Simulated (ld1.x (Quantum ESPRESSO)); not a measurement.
# Tm: generating and testing a TM potential

Do these settings give a usable potential? It is generated, then checked for transferability, scattering, ghosts and hardness.

The numbers are computed with ld1.x (Quantum ESPRESSO) 7.5 (PBE, scalar-relativistic, spin-unpolarised reference atom).

### 1 Starting point

Typed settings, in words:

* element: thulium (Tm, Z = 69)
* type: norm-conserving Troullier–Martins (Kleinman–Bylander form)
* frozen core: [Xe]
* valence charge: 15
* reference configuration: 4f13 5d0 6s2 6p0
* partial waves: 6s (bound): rc 2.95 bohr; 6p (bound, empty): rc 4.20 bohr; 5d (bound, empty): rc 3.85 bohr; 4f (bound): rc 1.25 bohr
* local potential: the f channel
* core correction: Bessel-smoothed model core, default radius (core density twice the valence density)

The nodes and maxima of the atom's own shells, from an earlier all-electron run, set the scale for the radii.

All-electron outer shells of the reference configuration (PBE, scalar-relativistic, ld1.x):

| shell | level (eV) | outermost node (bohr) | outermost maximum (bohr) |
| --- | --- | --- | --- |
| 5s | -53.37 | 0.59 | 1.10 |
| 5p | -26.90 | 0.63 | 1.26 |
| 6s | -3.87 | 1.49 | 3.33 |
| 4f | -3.09 | – | 0.50 |
| 6p | -1.12 | 1.84 | 4.67 |
| 5d | -0.79 | 0.72 | 2.12 |

### 2 Generation

The input, Tm.in:

```
 &input
   title='Tm', zed=69., rel=1, dft='PBE', iswitch=3,
   config='[Xe] 4f13 5d0 6s2 6p0',
   nld=4, rlderiv=4.55, eminld=-2.0, emaxld=5.0, deld=0.02
 /
 &inputp
   pseudotype=2, tm=.true., lloc=3,
   nlcc=.true., new_core_ps=.true.,
   file_pseudopw='Tm.UPF', file_wfcaegen='ae.wfc', file_wfcncgen='nc.wfc', file_beta='beta', file_chi='chi'
 /
4
6S  1  0   2.00   0.00  2.95  2.95  0.0
6P  2  1   0.00   0.00  4.20  4.20  0.0
5D  3  2   0.00   0.00  3.85  3.85  0.0
4F  4  3  13.00   0.00  1.25  1.25  0.0
 &test
   configts(1)='4f13 5d0 6s2 6p0'
 /
```

Run with:

```sh
$ ld1.x < Tm.in > Tm.out
```

The output, Tm.out (without the banner and most projector matrices):

```text
     Program LD1 v.7.5
     --------------------------- All-electron run ----------------------------

     Tm
     scalar relativistic calculation

     atomic number is 69.00
     dft =PBE   lsd =0 sic =0 latt =0  beta=0.20 tr2=1.0E-14
     Exchange-correlation= PBE
                           (   1   4   3   4   0   0   0)
     mesh =1269 r(mesh) = 101.07810 a.u. xmin = -7.00 dx = 0.01250
     1 Ry =  13.60569312 eV, c = 137.03599908

     n l     nl                  e(Ry)          e(Ha)          e(eV)
     1 0     1S 1( 2.00)     -4357.8710     -2178.9355    -59291.8555
     2 0     2S 1( 2.00)      -735.2324      -367.6162    -10003.3462
     2 1     2P 1( 6.00)      -649.0993      -324.5496     -8831.4458
     3 0     3S 1( 2.00)      -165.2394       -82.6197     -2248.1968
     3 1     3P 1( 6.00)      -139.1623       -69.5812     -1893.3997
     4 0     4S 1( 2.00)       -32.5497       -16.2749      -442.8614
     4 1     4P 1( 6.00)       -23.9831       -11.9915      -326.3060
     3 2     3D 1(10.00)      -106.9927       -53.4964     -1455.7104
     5 0     5S 1( 2.00)        -3.9229        -1.9615       -53.3744
     5 1     5P 1( 6.00)        -1.9771        -0.9886       -26.9003
     4 2     4D 1(10.00)       -12.6128        -6.3064      -171.6056
     4 3     4F 1(13.00)        -0.2272        -0.1136        -3.0906
     5 2     5D 1( 0.00)        -0.0579        -0.0290        -0.7884
     6 0     6S 1( 2.00)        -0.2847        -0.1424        -3.8741
     6 1     6P 1( 0.00)        -0.0823        -0.0411        -1.1196

     final scf error:  8.8E-15 reached in  29 iterations

     Etot =  -27134.947358 Ry,  -13567.473679 Ha, -369189.766667 eV

     Ekin =   29498.065845 Ry,   14749.032923 Ha,  401341.631609 eV
     Encl =  -66698.679213 Ry,  -33349.339606 Ha, -907481.761078 eV
     Eh   =   10635.946522 Ry,    5317.973261 Ha,  144709.424448 eV
     Exc  =    -570.280512 Ry,    -285.140256 Ha,   -7759.061647 eV

     normalization and overlap integrals

     s(1S/1S) =  1.000000  <r> =   0.0200  <r2> =    0.0005  r(max) =   0.0126
     s(2S/2S) =  1.000000  <r> =   0.0849  <r2> =    0.0085  r(max) =   0.0718
     s(2P/2P) =  1.000000  <r> =   0.0754  <r2> =    0.0069  r(max) =   0.0588
     s(3S/3S) =  1.000000  <r> =   0.2209  <r2> =    0.0558  r(max) =   0.2026
     s(3P/3P) =  1.000000  <r> =   0.2203  <r2> =    0.0562  r(max) =   0.2001
     s(4S/4S) =  1.000000  <r> =   0.4978  <r2> =    0.2798  r(max) =   0.4623
     s(4P/4P) =  1.000000  <r> =   0.5284  <r2> =    0.3178  r(max) =   0.4860
     s(3D/3D) =  1.000000  <r> =   0.1999  <r2> =    0.0469  r(max) =   0.1638
     s(5S/5S) =  1.000000  <r> =   1.2303  <r2> =    1.7071  r(max) =   1.0952
     s(5P/5P) =  1.000000  <r> =   1.4735  <r2> =    2.4818  r(max) =   1.2566
     s(4D/4D) =  1.000000  <r> =   0.5716  <r2> =    0.3795  r(max) =   0.4983
     s(4F/4F) =  1.000001  <r> =   0.8112  <r2> =    0.9293  r(max) =   0.4983
     s(5D/5D) =  1.000000  <r> =   3.7898  <r2> =   19.1453  r(max) =   2.1242
     s(6S/6S) =  1.000000  <r> =   3.9716  <r2> =   18.0393  r(max) =   3.3314
     s(6P/6P) =  1.000000  <r> =   5.8760  <r2> =   40.1292  r(max) =   4.6688

     ------------------------ End of All-electron run ------------------------

     --------------------- Generating NC pseudopotential ---------------------

      Generating local pot.: lloc=3, matching radius rcloc =   1.2500

      Computing core charge for nlcc:

       r > 0.64 : true rho core
      Core charge pseudized with two Bessel functions
      Integrated core pseudo-charge :  35.78

      Wfc   6S  rcut= 2.977  Using Troullier-Martins method

      Wfc   6P  rcut= 4.224  Using Troullier-Martins method

      Wfc   5D  rcut= 3.822  Using Troullier-Martins method

     ------------------- End of pseudopotential generation -------------------

     [... the all-electron block is printed once more ...]


     Computing logarithmic derivative in   4.52521
     Computing logarithmic derivative in   4.52521
     Computing the partial wave expansion
     R is outside the sphere for l=    0 j= 0.00
     R is outside the sphere for l=    1 j= 0.00
     R is outside the sphere for l=    2 j= 0.00
       no projector for channel:   3

     ---------------------- Testing the pseudopotential ----------------------

     Tm
     scalar relativistic calculation

     atomic number is 69.00   valence charge is 15.00
     dft =PBE   lsd =0 sic =0 latt =0  beta=0.20 tr2=1.0E-14
     mesh =1269 r(mesh) = 101.07810 xmin = -7.00 dx = 0.01250

     n l     nl             e AE (Ry)        e PS (Ry)    De AE-PS (Ry)
     4 3     4F   1(13.00)       -0.22716       -0.22715       -0.00000
     3 2     5D   1( 0.00)       -0.05795       -0.05795       -0.00000
     1 0     6S   1( 2.00)       -0.28474       -0.28474        0.00000
     2 1     6P   1( 0.00)       -0.08229       -0.08229       -0.00000

     eps = 8.0E-15  iter = 40

     Etot =  -27134.947358 Ry,  -13567.473679 Ha, -369189.766667 eV
     Etotps =  -333.116215 Ry,    -166.558107 Ha,   -4532.276994 eV

     Ekin =     447.078479 Ry,     223.539239 Ha,    6082.812580 eV
     Encl =    -805.470426 Ry,    -402.735213 Ha,  -10958.983441 eV
     Ehrt =     202.078654 Ry,     101.039327 Ha,    2749.420150 eV
     Ecxc =    -177.360220 Ry,     -88.680110 Ha,   -2413.108727 eV
     (Ecc =    -130.716840 Ry,     -65.358420 Ha,   -1778.493216 eV)
     Epseu=       0.557299 Ry,       0.278650 Ha,       7.582443 eV

     ---------------------- End of pseudopotential test ----------------------
```

Run time: 2.4 s. Hardware: 1 thread of Neoverse-V2, shared host. (Generation and the later configuration tests together.)

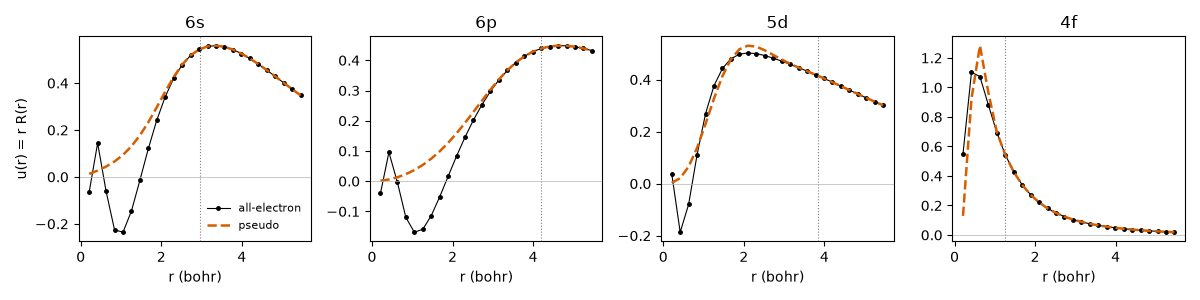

Bound waves of the atom and their pseudo partners (6s, 6p, 5d, 4f), with the matching radii dotted. The curves join 26 sampled radii, too few to resolve the innermost nodes.

### 3 Transferability test

The input, Tm.test.in:

```
 &input
   title='Tm', zed=69., rel=1, dft='PBE', iswitch=2,
   config='[Xe] 4f13 5d0 6s2 6p0'
 /
 &test
   file_pseudo='Tm.UPF', nconf=8,
   configts(1)='4f13 5d0 6s2 6p0',
   configts(2)='4f13 5d0 6s1 6p0',
   configts(3)='4f13 5d0 6s0 6p0',
   configts(4)='4f12 5d0 6s0 6p0',
   configts(5)='4f11 5d0 6s0 6p0',
   configts(6)='4f13 5d0.5 6s1.5 6p0',
   configts(7)='4f12 5d0 6s2 6p0',
   configts(8)='4f13 5d0 6s1 6p1'
 /
```

Run with:

```sh
$ ld1.x < Tm.test.in > Tm.test.out
```

Tm.test.out, the pseudopotential blocks, each with the warnings that came before it:

```text
     ---------------------- Testing the pseudopotential ----------------------

     Tm
     scalar relativistic calculation

     atomic number is 69.00   valence charge is 15.00
     dft =PBE   lsd =0 sic =0 latt =0  beta=0.20 tr2=1.0E-14
     mesh =1269 r(mesh) = 101.07810 xmin = -7.00 dx = 0.01250

     n l     nl             e AE (Ry)        e PS (Ry)    De AE-PS (Ry)
     4 3     4F   1(13.00)       -0.22716       -0.22716       -0.00000
     3 2     5D   1( 0.00)       -0.05795       -0.05795       -0.00000
     1 0     6S   1( 2.00)       -0.28474       -0.28474        0.00000
     2 1     6P   1( 0.00)       -0.08229       -0.08229       -0.00000

     eps = 6.0E-15  iter = 39

     Etot =  -27134.947358 Ry,  -13567.473679 Ha, -369189.766667 eV
     Etotps =  -333.116216 Ry,    -166.558108 Ha,   -4532.277010 eV

     Ekin =     447.078476 Ry,     223.539238 Ha,    6082.812546 eV
     Encl =    -805.470425 Ry,    -402.735213 Ha,  -10958.983424 eV
     Ehrt =     202.078654 Ry,     101.039327 Ha,    2749.420149 eV
     Ecxc =    -177.360220 Ry,     -88.680110 Ha,   -2413.108726 eV
     (Ecc =    -130.716840 Ry,     -65.358420 Ha,   -1778.493216 eV)
     Epseu=       0.557299 Ry,       0.278650 Ha,       7.582444 eV

     ---------------------- End of pseudopotential test ----------------------

     Warning: n=1, l=0 expected 0 nodes, found 2
     ---------------------- Testing the pseudopotential ----------------------

     Tm
     [...]
     n l     nl             e AE (Ry)        e PS (Ry)    De AE-PS (Ry)
     4 3     4F   1(13.00)       -0.71642       -0.71298       -0.00344
     3 2     5D   1( 0.00)       -0.48238       -0.48230       -0.00008
     1 0     6S   1( 1.00)       -0.67366       -0.67447        0.00081
     2 1     6P   1( 0.00)       -0.40459       -0.40491        0.00032

     eps = 9.6E-17  iter = 47

     Etot =  -27134.472786 Ry,  -13567.236393 Ha, -369183.309784 eV
     Etotps =  -332.641322 Ry,    -166.320661 Ha,   -4525.815741 eV
     dEtot_ae =       0.474572 Ry
     dEtot_ps =       0.474895 Ry,   Delta E=      -0.000322 Ry

     [...]
     ---------------------- End of pseudopotential test ----------------------

     Warning: n=2, l=1 expected 0 nodes, found 2
     ---------------------- Testing the pseudopotential ----------------------

     Tm
     [...]
     n l     nl             e AE (Ry)        e PS (Ry)    De AE-PS (Ry)
     4 3     4F   1(13.00)       -1.29020       -1.29178        0.00158
     3 2     5D   1( 0.00)       -0.98717       -0.99202        0.00484
     1 0     6S   1( 0.00)       -1.10751       -1.11638        0.00887  !
     2 1     6P   1( 0.00)       -0.76244       -0.76244        0.00000

     eps = 6.5E-15  iter = 28

     Etot =  -27133.583487 Ry,  -13566.791744 Ha, -369171.210254 eV
     Etotps =  -331.748255 Ry,    -165.874128 Ha,   -4513.664956 eV
     dEtot_ae =       1.363871 Ry
     dEtot_ps =       1.367961 Ry,   Delta E=      -0.004089 Ry

     [...]
     ---------------------- End of pseudopotential test ----------------------

     ---------------------- Testing the pseudopotential ----------------------

     Tm
     [...]
     n l     nl             e AE (Ry)        e PS (Ry)    De AE-PS (Ry)
     4 3     4F   1(12.00)       -2.62687       -2.82025        0.19338  !
     3 2     5D   1( 0.00)       -1.83937       -1.86929        0.02992  !
     1 0     6S   1( 0.00)       -1.76110       -1.85286        0.09177  !
     2 1     6P   1( 0.00)       -1.31400       -1.31400        0.00000

     eps = 8.5E-16  iter = 20

     Etot =  -27131.641578 Ry,  -13565.820789 Ha, -369144.789227 eV
     Etotps =  -329.720897 Ry,    -164.860448 Ha,   -4486.081338 eV
     dEtot_ae =       3.305781 Ry
     dEtot_ps =       3.395319 Ry,   Delta E=      -0.089538 Ry

     [...]
     ---------------------- End of pseudopotential test ----------------------

     Warning: n=3, l=2 expected 0 nodes, found 1
     ---------------------- Testing the pseudopotential ----------------------

     Tm
     [...]
     n l     nl             e AE (Ry)        e PS (Ry)    De AE-PS (Ry)
     4 3     4F   1(11.00)       -4.16766       -4.63577        0.46810  !
     3 2     5D   1( 0.00)       -2.81781       -2.87155        0.05375  !
     1 0     6S   1( 0.00)       -2.49707       -2.49707        0.00000
     2 1     6P   1( 0.00)       -1.95602       -1.95602        0.00000

     eps = 3.4E-15  iter = 30

     Etot =  -27128.256327 Ry,  -13564.128164 Ha, -369098.730550 eV
     Etotps =  -326.012863 Ry,    -163.006432 Ha,   -4435.630969 eV
     dEtot_ae =       6.691031 Ry
     dEtot_ps =       7.103353 Ry,   Delta E=      -0.412322 Ry

     [...]
     ---------------------- End of pseudopotential test ----------------------

     ---------------------- Testing the pseudopotential ----------------------

     Tm
     [...]
     n l     nl             e AE (Ry)        e PS (Ry)    De AE-PS (Ry)
     4 3     4F   1(13.00)       -0.21033       -0.20713       -0.00320
     3 2     5D   1( 0.50)       -0.05430       -0.05444        0.00014
     1 0     6S   1( 1.50)       -0.28268       -0.28279        0.00011
     2 1     6P   1( 0.00)       -0.08541       -0.08561        0.00020

     eps = 1.4E-15  iter = 40

     Etot =  -27134.833619 Ry,  -13567.416809 Ha, -369188.219163 eV
     Etotps =  -333.002378 Ry,    -166.501189 Ha,   -4530.728163 eV
     dEtot_ae =       0.113739 Ry
     dEtot_ps =       0.113838 Ry,   Delta E=      -0.000099 Ry

     [...]
     ---------------------- End of pseudopotential test ----------------------

     ---------------------- Testing the pseudopotential ----------------------

     Tm
     [...]
     n l     nl             e AE (Ry)        e PS (Ry)    De AE-PS (Ry)
     4 3     4F   1(12.00)       -1.35220       -1.49299        0.14078  !
     3 2     5D   1( 0.00)       -0.69236       -0.69342        0.00106
     1 0     6S   1( 2.00)       -0.79435       -0.79134       -0.00301
     2 1     6P   1( 0.00)       -0.47873       -0.56567        0.08695  !

     eps = 4.4E-15  iter = 27

     Etot =  -27134.180548 Ry,  -13567.090274 Ha, -369179.333682 eV
     Etotps =  -332.287378 Ry,    -166.143689 Ha,   -4521.000095 eV
     dEtot_ae =       0.766810 Ry
     dEtot_ps =       0.828838 Ry,   Delta E=      -0.062028 Ry

     [...]
     ---------------------- End of pseudopotential test ----------------------

     BEWARE! Errors in PS-KS equations
     Warning: n=4, l=3 expected 0 nodes, found 1
     ---------------------- Testing the pseudopotential ----------------------

     Tm
     [...]
     n l     nl             e AE (Ry)        e PS (Ry)    De AE-PS (Ry)
     4 3     4F   1(13.00)       -0.34072       -0.71298        0.37226  !
     3 2     5D   1( 0.00)       -0.13641       -0.13641        0.00000
     1 0     6S   1( 1.00)       -0.34910       -0.67447        0.32537  !
     2 1     6P   1( 1.00)       -0.13167       -0.13739        0.00572  !

     eps = 6.4E-15  iter = 46

     Etot =  -27134.737379 Ry,  -13567.368690 Ha, -369186.909757 eV
     Etotps =  -332.778715 Ry,    -166.389357 Ha,   -4527.685068 eV
     dEtot_ae =       0.209979 Ry
     dEtot_ps =       0.337502 Ry,   Delta E=      -0.127523 Ry

     [...]
     ---------------------- End of pseudopotential test ----------------------
```

1 test gave no usable energy difference (4f13 5d0 6s1 6p1).

Excitation and ionisation energies from 4f13 5d0 6s2 6p0, with the error of the potential. A star marks tests that logged a warning.

```csv
valence configuration,charge,ΔE all-electron (eV),error AE − PS (meV)
4f13 5d0 6s1 6p0 *,+1,6.457,-4.4
4f13 5d0 6s0 6p0 *,+2,18.556,-56
4f12 5d0 6s0 6p0,+3,44.977,-1218
4f11 5d0 6s0 6p0 *,+4,91.036,-5610
4f13 5d0.5 6s1.5 6p0,0,1.547,-1.3
4f12 5d0 6s2 6p0,+1,10.433,-844
```

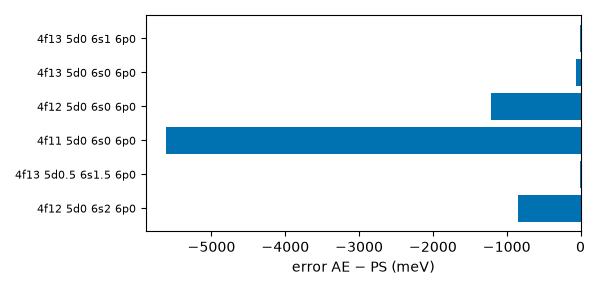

Error of the potential in each test configuration.

### 4 Does it scatter like the atom?

Taken from the files of the generation run. The phase is arctan(r·u′/u) with u = r·R, unwrapped, with energies in Ry. A pole is an energy at which the radial function vanishes at the test radius. The pseudo phase is shifted by a multiple of π to meet the all-electron one at the reference energy. Levels narrower than the energy grid can be missing from the poles. The last column is the largest difference on the grid between −1 and +1 Ry.

```tsv
channel	radius (bohr)	reference (Ry)	poles AE	poles PS	window around the reference with phases within 0.05 rad (Ry)	largest difference near zero (rad)
s	4.53	-0.28	0.11, 2.73	0.10, 1.54, 3.67	below 0.6	0.347
p	4.53	-0.08	-1.97, 0.70, 3.55	0.64, 2.41	-2.0 to 1.0	0.038
d	4.53	-0.06	0.12, 1.89	0.12, 2.06	below 0.6	0.214
f	4.53	-0.23	-0.23, 1.53, 3.86	-0.23, 1.54, 3.96	below 2.3	0.009
```

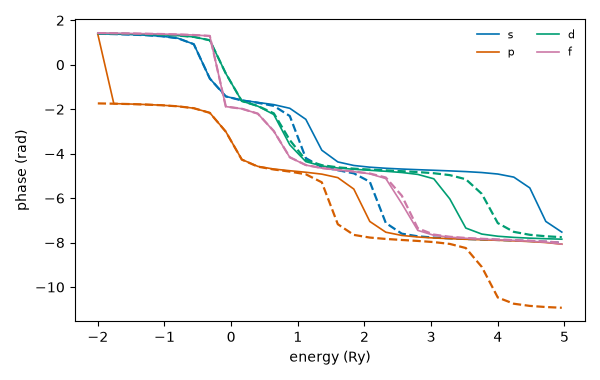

Phases by channel: all-electron solid, pseudo dashed.

### 5 Plane-wave convergence, by spherical Bessel functions

A separate test, outside the generator: the pseudo-atom's Hamiltonian at the reference potential is diagonalised in spherical Bessel functions j_l(qr) that vanish at 20 bohr, with q² up to the cutoff.

All-electron valence levels (Ry): 6s -0.2847, 6p -0.0823, 5d -0.0580, 4f -0.2272. The lowest levels of each channel (Ry) by cutoff; the last column sums, over occupied levels, occupation times the distance from the level at 400 Ry. A positive value at high cutoff is not a bound level.

```tsv
cutoff (Ry)	s #1	s #2	s #3	p #1	p #2	p #3	d #1	d #2	f #1	Σ f·Δε (mRy)
8	-19.3505	-0.2838	0.0011	-2.3051	-0.0822	0.0490	-0.0399	0.0614	0.0971	4215.7
25	-47.0841	-0.2847	-0.0092	-18.4441	-0.0822	0.0489	-0.0579	0.0576	0.0971	4213.7
50	-61.4594	-5.9576	-0.2847	-35.1464	-0.0822	0.0486	-0.0579	0.0576	0.0971	4213.7
100	-65.8901	-15.9671	-0.2847	-45.0156	-1.8930	-0.0822	-0.0579	0.0576	0.0970	4213.6
180	-66.0932	-19.1626	-0.2847	-46.0243	-3.8307	-0.0822	-2.6259	-0.0579	-0.1314	1244.1
300	-66.1009	-19.2091	-0.2847	-46.0298	-3.9237	-0.0822	-2.8134	-0.0579	-0.2267	4.4
400	-66.1013	-19.2122	-0.2847	-46.0310	-3.9253	-0.0822	-2.8149	-0.0579	-0.2271	0.0
```

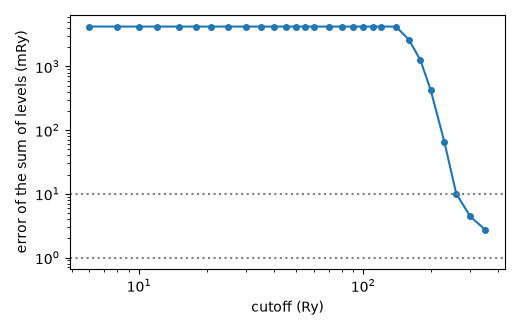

Occupation-weighted error of the valence levels against the cutoff; the dotted lines mark 10 and 1 mRy.

The sum stays within 10 mRy from 300 Ry and within 1 mRy only somewhere over 300 Ry. The sum leaves out empty levels, which can need more. Ghost test: ghost states, bound below the all-electron valence or empty levels of the same l: s at -899.4 eV, p at -626.3 eV, s at -261.4 eV, p at -53.4 eV, d at -38.3 eV.

### 6 Summary of results

| quantity | value |
| --- | --- |
| cutoffs for 10 and 1 mRy, occupied levels | 300 Ry and over 300 Ry |
| bound ghosts | s at -899.35 eV, p at -626.28 eV, s at -261.39 eV, p at -53.41 eV and 1 more |
| largest test error (AE − PS) | -5610 meV, for 4f11 5d0 6s0 6p0 (one of 4 tests with a warning) (1 test unsolved) |
| largest phase difference near zero energy, channels read | 0.347 rad |

**Reading.** It has a bound ghost (s, p, d), a state that the atom doesn't have, and that rules the file out. The worst unpolarised test, 4f11 5d0 6s0 6p0, is off by 5610 meV on 91.0 eV; by total energies transferability rates as poor. That test lies far up in energy; among those under 40 eV, nearer to bonding, the largest error is 844 meV. Of the tests 1 gave no usable energy difference, which is a warning in itself. By its cutoff, 300 Ry for the looser tolerance, it is very hard. The tighter tolerance needs over 300 Ry, and converged work needs a cutoff nearer that. The slowest occupied level is 4f: taken alone it needs 260 Ry to come within 1 mRy, against 8 Ry for 6s. Near zero energy the largest phase difference among the channels read is 0.35 rad, in the s channel. The pseudo curves have a pole with no partner nearby in the atom's: s at 1.54 Ry. At positive energy that is a spurious or a displaced resonance. All of this concerns the isolated atom, not yet a solid.
